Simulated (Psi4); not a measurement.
**Single-point calculation of C6H12O (charge +1)**

The run: single-point calculation of C6H12O (n-butyl vinyl ether), charge +1, multiplicity 2. Method and program: B2PLYP/def2-SVP, UKS (Psi4 1.11).

The geometry is that of the parent species in another charge or spin state. The geometry comes from this level: PBE0-D4/def2-TZVP.

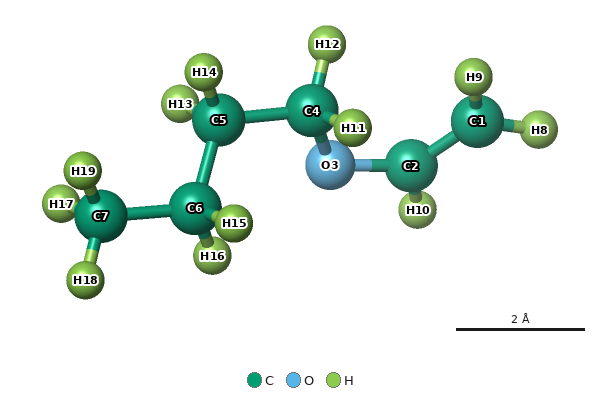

The structure (ball-and-stick view, seen at a tilt; atoms are numbered from 1 in the order of the input). Bond lengths as drawn: C–C 1.33 to 1.52 Å, C–H 1.08 to 1.10 Å and C–O 1.34 to 1.42 Å.

Input (calc.py)
```python
import psi4

psi4.set_memory('2200 MB')
psi4.set_num_threads(1)
psi4.core.set_output_file('output.dat', False)

molecule = psi4.geometry("""
1 2
C
C 1 1.330311
O 2 1.342609 1 128.18753
C 3 1.415434 2 116.86516 1 -0.0259
C 4 1.508836 3 108.58868 2 -179.20964
C 5 1.52015 4 113.71101 3 64.44654
C 6 1.518389 5 112.60285 4 -179.7255
H 1 1.080916 2 118.59355 3 -179.97651
H 1 1.081096 8 117.77426 2 -179.95954
H 2 1.085148 1 121.58878 8 -0.02041
H 4 1.098626 3 109.25336 2 -58.17931
H 4 1.097274 11 107.80056 3 -118.58997
H 5 1.095627 4 108.81016 12 61.69287
H 5 1.096028 13 106.51199 4 115.969
H 6 1.096399 7 109.75972 5 121.68387
H 6 1.093559 15 106.24015 5 117.4094
H 7 1.093653 6 111.05727 16 -61.62489
H 7 1.092185 17 107.64034 6 -122.32727
H 7 1.093921 18 107.68275 17 115.60177
symmetry c1
""")

options = {'basis': 'def2-SVP', 'reference': 'uks', 'puream': True, 'e_convergence': 1e-09, 'd_convergence': 1e-08, 'scf_type': 'df', 'dft_radial_points': 99, 'dft_spherical_points': 590, 'num_frozen_docc': 7, 'maxiter': 100}
psi4.set_options(options)

result, w = psi4.energy('b2plyp', return_wfn=True)
print('E =', round(result, 9))
```

Launched with:
```bash
python calc.py
```

What the program printed
```
=> Loading Basis Set <=

    Name: DEF2-SVP
    Role: ORBITAL
    Keyword: BASIS

         ---------------------------------------------------------
                                   SCF
                              UKS Reference
                        1 Threads,   2098 MiB Core
         ---------------------------------------------------------

  ==> Geometry <==

    Molecular point group: c1
    Full point group: C1

    Geometry (in Angstrom), charge = 1, multiplicity = 2:

       Center              X                  Y                   Z               Mass
    ------------   -----------------  -----------------  -----------------  -----------------
         C            0.374240287817     2.101059897399    -2.278498029437    12.000000000000
         C            0.374240287817     2.101059897399    -0.948187029437    12.000000000000
         O            0.374240287817     1.045780680490    -0.118136006162    15.994914619570
         C            0.373669510270    -0.237587655763    -0.715144210520    12.000000000000
         C            0.354040637367    -1.276826212001     0.378557762357    12.000000000000
         C           -0.911850049914    -1.254964886814     1.219925026289    12.000000000000
         C           -0.902191966009    -2.305545184535     2.316142575308    12.000000000000
         H            0.374629391252     3.050143906035    -2.795816879091     1.007825032230
         H            0.374546726642     1.200928251308    -2.877273018073     1.007825032230
         H            0.374948532806     3.025420734553    -0.379765774531     1.007825032230
         H           -0.507882054301    -0.335148187395    -1.363471187859     1.007825032230
         H            1.266266069878    -0.343813600572    -1.344427661359     1.007825032230
         H            1.230925758975    -1.132006470309     1.019259135110     1.007825032230
         H            0.470565613754    -2.260126472461    -0.091357021876     1.007825032230
         H           -1.778605276028    -1.409105504846     0.566421533508     1.007825032230
         H           -1.032218524284    -0.260264843661     1.658051196484     1.007825032230
         H           -0.063316761016    -2.151461167880     3.000703303562     1.007825032230
         H           -1.820665946254    -2.276883817626     2.906440930281     1.007825032230
         H           -0.805921016116    -3.312651709114     1.900051832082     1.007825032230

  Running in c1 symmetry.

  Rotational constants: A =      0.30045  B =      0.03464  C =      0.03313 [cm^-1]
  Rotational constants: A =   9007.26335  B =   1038.46246  C =    993.26293 [MHz]
  Nuclear repulsion =  305.591349422768360

  Charge       = 1
  Multiplicity = 2
  Electrons    = 55
  Nalpha       = 28
  Nbeta        = 27

  ==> Algorithm <==

  SCF Algorithm Type is DF.
  DIIS enabled.
  MOM disabled.
  Fractional occupation disabled.
  Guess Type is SAD.
  Energy threshold   = 1.00e-09
  Density threshold  = 1.00e-08
  Integral threshold = 1.00e-12

  ==> Primary Basis <==

  Basis Set: DEF2-SVP
    Blend: DEF2-SVP
    Number of shells: 78
    Number of basis functions: 158
    Number of Cartesian functions: 165
    Spherical Harmonics?: true
    Max angular momentum: 2

  ==> DFT Potential <==

   => LibXC <=

    Version 7.1.2

   => Composite Functional: B2PLYP <=

    B2PLYP Double Hybrid Exchange-Correlation Functional

    Deriv               =              1
    GGA                 =           TRUE
    Meta                =          FALSE

    Exchange Hybrid     =           TRUE
    MP2 Hybrid          =           TRUE

   => Exchange Functionals <=

    0.4700     XC_GGA_X_B88

   => Exact (HF) Exchange <=

    0.5300               HF

   => Correlation Functionals <=

    0.7300     XC_GGA_C_LYP

   => MP2 Correlation <=

    0.2700       MP2

   => LibXC Density Thresholds  <==

    XC_GGA_C_LYP:  1.00E-14
    XC_GGA_X_B88:  1.00E-15

   => Molecular Quadrature <=

    Radial Scheme          =       TREUTLER
    Pruning Scheme         =           NONE
    Nuclear Scheme         =       TREUTLER

    Blocking Scheme        =         OCTREE
    BS radius alpha        =              1
    Pruning alpha          =              1
    Radial Points          =             99
    Spherical Points       =            590
    Total Points           =        1028835
    Total Blocks           =           6938
    Max Points             =            256
    Max Functions          =            145
    Weights Tolerance      =       1.00E-15

   => Loading Basis Set <=

    Name: (DEF2-SVP AUX)
    Role: JKFIT
    Keyword: DF_BASIS_SCF

  ==> Integral Setup <==

  DFHelper Memory: AOs need 0.133 GiB; user supplied 0.133 GiB.
  SCF_SUBTYPE=INCORE selected. In-core MEM_DF algorithm will be used.
  Using in-core AOs.

  ==> MemDFJK: Density-Fitted J/K Matrices <==

    J tasked:                   Yes
    K tasked:                   Yes
    wK tasked:                   No
    Memory [MiB]:               136
    Algorithm:                 Core
    Schwarz Cutoff:           1E-12
    Mask sparsity (%):      10.1987
    Fitting Condition:        1E-10

   => Auxiliary Basis Set <=

  Basis Set: (DEF2-SVP AUX)
    Blend: DEF2-UNIVERSAL-JKFIT
    Number of shells: 247
    Number of basis functions: 743
    Number of Cartesian functions: 867
    Spherical Harmonics?: true
    Max angular momentum: 4

  Cached 33.3% of DFT collocation blocks in 1.040 [GiB].

  Minimum eigenvalue in the overlap matrix is 1.5703220954E-03.
  Reciprocal condition number of the overlap matrix is 2.3587871752E-04.
    Using symmetric orthogonalization.

  ==> Pre-Iterations <==

  SCF Guess: Superposition of Atomic Densities via on-the-fly atomic UHF (no occupation information).

   -------------------------
    Irrep   Nso     Nmo
   -------------------------
     A        158     158
   -------------------------
    Total     158     158
   -------------------------

  ==> Iterations <==

                           Total Energy        Delta E     RMS |[F,P]|

   @DF-UKS iter SAD:  -309.41548915347130   -3.09415e+02   0.00000e+00
   @DF-UKS iter   1:  -309.58284222137837   -1.67353e-01   4.11310e-03 DIIS/ADIIS
   @DF-UKS iter   2:  -309.68131339853659   -9.84712e-02   3.30020e-03 DIIS/ADIIS
   @DF-UKS iter   3:  -309.82486546948593   -1.43552e-01   4.35708e-04 DIIS/ADIIS
   @DF-UKS iter   4:  -309.82707942169901   -2.21395e-03   2.63190e-04 DIIS/ADIIS
   @DF-UKS iter   5:  -309.82795003526053   -8.70614e-04   9.34659e-05 DIIS
   @DF-UKS iter   6:  -309.82813909295641   -1.89058e-04   3.37033e-05 DIIS
   @DF-UKS iter   7:  -309.82819689928209   -5.78063e-05   1.26242e-05 DIIS
   @DF-UKS iter   8:  -309.82820638460049   -9.48532e-06   4.91329e-06 DIIS
   @DF-UKS iter   9:  -309.82820722424430   -8.39644e-07   1.88663e-06 DIIS
   @DF-UKS iter  10:  -309.82820738915183   -1.64908e-07   6.05538e-07 DIIS
   @DF-UKS iter  11:  -309.82820740592297   -1.67711e-08   2.03726e-07 DIIS
   @DF-UKS iter  12:  -309.82820740710270   -1.17973e-09   9.39158e-08 DIIS
   @DF-UKS iter  13:  -309.82820740739203   -2.89333e-10   3.64525e-08 DIIS
   @DF-UKS iter  14:  -309.82820740747650   -8.44693e-11   1.61290e-08 DIIS
   @DF-UKS iter  15:  -309.82820740749855   -2.20552e-11   1.00978e-08 DIIS
   @DF-UKS iter  16:  -309.82820740750486   -6.30962e-12   5.17944e-09 DIIS
  Energy and wave function converged.

  ==> Post-Iterations <==

   Electrons on quadrature grid:
      Nalpha   =   28.0000026574 ; deviation = 2.657e-06
      Nbeta    =   27.0000026878 ; deviation = 2.688e-06
      Ntotal   =   55.0000053452 ; deviation = 5.345e-06

   @Spin Contamination Metric:   2.608526251E-02
   @S^2 Expected:                7.500000000E-01
   @S^2 Observed:                7.760852625E-01
   @S   Expected:                5.000000000E-01
   @S   Observed:                5.000000000E-01

    Orbital Energies [Eh]
    ---------------------

    Alpha Occupied:

       1A    -20.062968     2A    -10.965550     3A    -10.913274
       4A    -10.874888     5A    -10.771670     6A    -10.746254
       7A    -10.720077     8A     -1.489106     9A     -1.162027
      10A     -1.082408    11A     -1.004151    12A     -0.923913
      13A     -0.877549    14A     -0.849026    15A     -0.825371
      16A     -0.811467    17A     -0.786102    18A     -0.724174
      19A     -0.691408    20A     -0.674439    21A     -0.651806
      22A     -0.634404    23A     -0.596487    24A     -0.584963
      25A     -0.571592    26A     -0.538148    27A     -0.520023
      28A     -0.513375

    Alpha Virtual:

      29A     -0.180257    30A     -0.064062    31A     -0.061259
      32A     -0.034360    33A     -0.007889    34A     -0.005236
      35A      0.007766    36A      0.025726    37A      0.038184
      38A      0.050224    39A      0.074014    40A      0.086322
      41A      0.098505    42A      0.104232    43A      0.113249
      44A      0.134738    45A      0.166339    46A      0.189666
      47A      0.201971    48A      0.223236    49A      0.293084
      50A      0.310051    51A      0.344177    52A      0.347565
      53A      0.357388    54A      0.377113    55A      0.388449
      56A      0.401753    57A      0.416272    58A      0.429538
      59A      0.475567    60A      0.510555    61A      0.519007
      62A      0.536329    63A      0.557094    64A      0.568058
      65A      0.570845    66A      0.590121    67A      0.605392
      68A      0.619132    69A      0.628906    70A      0.644091
      71A      0.655400    72A      0.670567    73A      0.672279
      74A      0.688454    75A      0.688915    76A      0.700380
      77A      0.718319    78A      0.730171    79A      0.832774
      80A      0.852731    81A      0.906163    82A      0.976481
      83A      0.985249    84A      1.010837    85A      1.049242
      86A      1.069092    87A      1.096204    88A      1.099013
      89A      1.161713    90A      1.190303    91A      1.269141
      92A      1.317572    93A      1.354561    94A      1.372291
      95A      1.425210    96A      1.437464    97A      1.464878
      98A      1.531118    99A      1.553367   100A      1.572502
     101A      1.592959   102A      1.606927   103A      1.637192
     104A      1.650680   105A      1.678240   106A      1.728153
     107A      1.747400   108A      1.755031   109A      1.766105
     110A      1.770280   111A      1.796284   112A      1.811276
     113A      1.816104   114A      1.833087   115A      1.835778
     116A      1.846971   117A      1.853990   118A      1.871070
     119A      1.890270   120A      1.924079   121A      1.937486
     122A      1.969674   123A      2.005297   124A      2.066440
     125A      2.120472   126A      2.123851   127A      2.143278
     128A      2.155863   129A      2.227041   130A      2.253765
     131A      2.281709   132A      2.331929   133A      2.360235
     134A      2.417932   135A      2.445024   136A      2.474448
     137A      2.500955   138A      2.564594   139A      2.582382
     140A      2.617581   141A      2.630001   142A      2.676552
     143A      2.682517   144A      2.742615   145A      2.782847
     146A      2.827383   147A      2.854714   148A      2.900262
     149A      2.920376   150A      2.934787   151A      2.990470
     152A      3.015246   153A      3.052134   154A      3.069129
     155A      3.099512   156A      3.113445   157A      3.396463
     158A      3.509222

    Beta Occupied:

       1A    -20.048792     2A    -10.966099     3A    -10.901847
       4A    -10.875499     5A    -10.771665     6A    -10.746229
       7A    -10.720077     8A     -1.460134     9A     -1.132122
      10A     -1.072098    11A     -1.001471    12A     -0.919431
      13A     -0.868190    14A     -0.841349    15A     -0.814835
      16A     -0.794588    17A     -0.748073    18A     -0.716231
      19A     -0.683497    20A     -0.662176    21A     -0.633865
      22A     -0.626823    23A     -0.584880    24A     -0.570438
      25A     -0.537965    26A     -0.519666    27A     -0.513226

    Beta Virtual:

      28A     -0.345778    29A     -0.120726    30A     -0.061764
      31A     -0.057876    32A     -0.031254    33A     -0.004891
      34A     -0.002712    35A      0.009281    36A      0.027240
      37A      0.039720    38A      0.052146    39A      0.074866
      40A      0.087547    41A      0.098896    42A      0.106491
      43A      0.113486    44A      0.135971    45A      0.166809
      46A      0.190838    47A      0.204781    48A      0.234030
      49A      0.297145    50A      0.332068    51A      0.348049
      52A      0.352789    53A      0.362768    54A      0.379143
      55A      0.394057    56A      0.410895    57A      0.429043
      58A      0.439378    59A      0.479150    60A      0.514670
      61A      0.525956    62A      0.541863    63A      0.560626
      64A      0.569483    65A      0.573013    66A      0.591437
      67A      0.605662    68A      0.620195    69A      0.630648
      70A      0.646499    71A      0.655575    72A      0.671548
      73A      0.674089    74A      0.688861    75A      0.689096
      76A      0.700695    77A      0.720062    78A      0.733198
      79A      0.835980    80A      0.857855    81A      0.914639
      82A      0.976986    83A      1.011417    84A      1.013252
      85A      1.070561    86A      1.075971    87A      1.102905
      88A      1.108073    89A      1.163671    90A      1.192193
      91A      1.271874    92A      1.321138    93A      1.354831
      94A      1.381556    95A      1.424965    96A      1.439088
      97A      1.470996    98A      1.539912    99A      1.553558
     100A      1.573784   101A      1.602539   102A      1.612803
     103A      1.640170   104A      1.653460   105A      1.682850
     106A      1.729233   107A      1.751085   108A      1.757537
     109A      1.768705   110A      1.774120   111A      1.798100
     112A      1.812046   113A      1.818253   114A      1.835832
     115A      1.838073   116A      1.855530   117A      1.856977
     118A      1.872681   119A      1.891465   120A      1.931368
     121A      1.943966   122A      1.973668   123A      2.007119
     124A      2.067331   125A      2.123666   126A      2.144739
     127A      2.152360   128A      2.157943   129A      2.231476
     130A      2.256230   131A      2.300477   132A      2.333526
     133A      2.361122   134A      2.418217   135A      2.445319
     136A      2.475565   137A      2.503185   138A      2.566028
     139A      2.587181   140A      2.619872   141A      2.632586
     142A      2.681223   143A      2.685793   144A      2.763143
     145A      2.790727   146A      2.837839   147A      2.856541
     148A      2.906462   149A      2.925819   150A      2.943070
     151A      2.996076   152A      3.020962   153A      3.059103
     154A      3.075615   155A      3.105370   156A      3.115858
     157A      3.403560   158A      3.514569

    Final Occupation by Irrep:
              A
    DOCC [    27 ]
    SOCC [     1 ]
    NA   [    28 ]
    NB   [    27 ]

  @DF-UKS Final Energy:  -309.82820740750486

   => Energetics <=

    Nuclear Repulsion Energy =            305.5913494227683600
    One-Electron Energy =               -1012.9483344815517967
    Two-Electron Energy =                 419.2111630018607684
    DFT Exchange-Correlation Energy =     -21.6823853505821198
    Empirical Dispersion Energy =           0.0000000000000000
    VV10 Nonlocal Energy =                  0.0000000000000000
    Total Energy =                       -309.8282074075048627

  UHF NO Occupations:
  HONO-2 :   26  A 1.9993069
  HONO-1 :   27  A 1.9882960
  HONO-0 :   28  A 1.0000000
  LUNO+0 :   29  A 0.0117040
  LUNO+1 :   30  A 0.0006931
  LUNO+2 :   31  A 0.0002272
  LUNO+3 :   32  A 0.0001608

Computation Completed

Properties will be evaluated at   0.000000,   0.000000,   0.000000 [a0]

Properties computed using the SCF density matrix

 Multipole Moments:

 ------------------------------------------------------------------------------------
     Multipole            Electronic (a.u.)      Nuclear  (a.u.)        Total (a.u.)
 ------------------------------------------------------------------------------------

 L = 1.  Multiply by 2.5417464519 to convert [e a0] to [Debye]
 Dipole X            :          2.3624099           -1.7950753            0.5673346
 Dipole Y            :          8.0275467           -5.8119440            2.2156028
 Dipole Z            :         -4.4926910            2.0607556           -2.4319354
 Magnitude           :                                                    3.3384239

 ------------------------------------------------------------------------------------

	total time  =        306 seconds =       5.10 minutes

   => Loading Basis Set <=

    Name: (DEF2-SVP AUX)
    Role: RIFIT
    Keyword: DF_BASIS_MP2

	 --------------------------------------------------------
	                          DF-MP2
	      2nd-Order Density-Fitted Moller-Plesset Theory
	              UMP2 Wavefunction,   1 Threads

	 --------------------------------------------------------

	 --------------------------------------------------------
	                 NBF =   158, NAUX =   504
	 --------------------------------------------------------
	   CLASS    FOCC     OCC    AOCC    AVIR     VIR    FVIR
	   ALPHA       7      28      21     130     130       0
	    BETA       7      27      20     131     131       0
	 --------------------------------------------------------

	-----------------------------------------------------------
	 ==================> DF-MP2 Energies <====================
	-----------------------------------------------------------
	 Reference Energy          =    -309.8282074075048627 [Eh]
	 Singles Energy            =      -0.0000000000000000 [Eh]
	 Same-Spin Energy          =      -0.2896061339697716 [Eh]
	 Opposite-Spin Energy      =      -0.9207144239538885 [Eh]
	 Correlation Energy        =      -1.2103205579236600 [Eh]
	 Total Energy              =    -311.0385279654285000 [Eh]
	-----------------------------------------------------------
	 ================> DF-SCS-MP2 Energies <==================
	-----------------------------------------------------------
	 SCS Same-Spin Scale       =       0.3333333333333333 [-]
	 SCS Opposite-Spin Scale   =       1.2000000000000000 [-]
	 SCS Same-Spin Energy      =      -0.0965353779899239 [Eh]
	 SCS Opposite-Spin Energy  =      -1.1048573087446660 [Eh]
	 SCS Correlation Energy    =      -1.2013926867345899 [Eh]
	 SCS Total Energy          =    -311.0296000942394699 [Eh]
	-----------------------------------------------------------

    B2PLYP Energy Summary
    ---------------------
    DFT Reference Energy                  =  -309.8282074075048627
    Scaled MP2 Correlation                =    -0.3267865506393882
    @Final double-hybrid DFT total energy =  -310.1549939581442459

	total time  =          2 seconds =       0.03 minutes
```

Standard output
```
E = -310.154993958
```

Summary

- outcome: converged
- total energy: −310.154994 hartree
- SCF energy: −309.828207 hartree
- basis functions: 158
- ⟨S²⟩: 0.776
- hardware: 1 thread of Intel Xeon @ 2.50GHz (Skylake/Cascade Lake), 189 GiB of memory available, shared host
- wall time: 5.2 min
- peak memory: 1.5 GiB
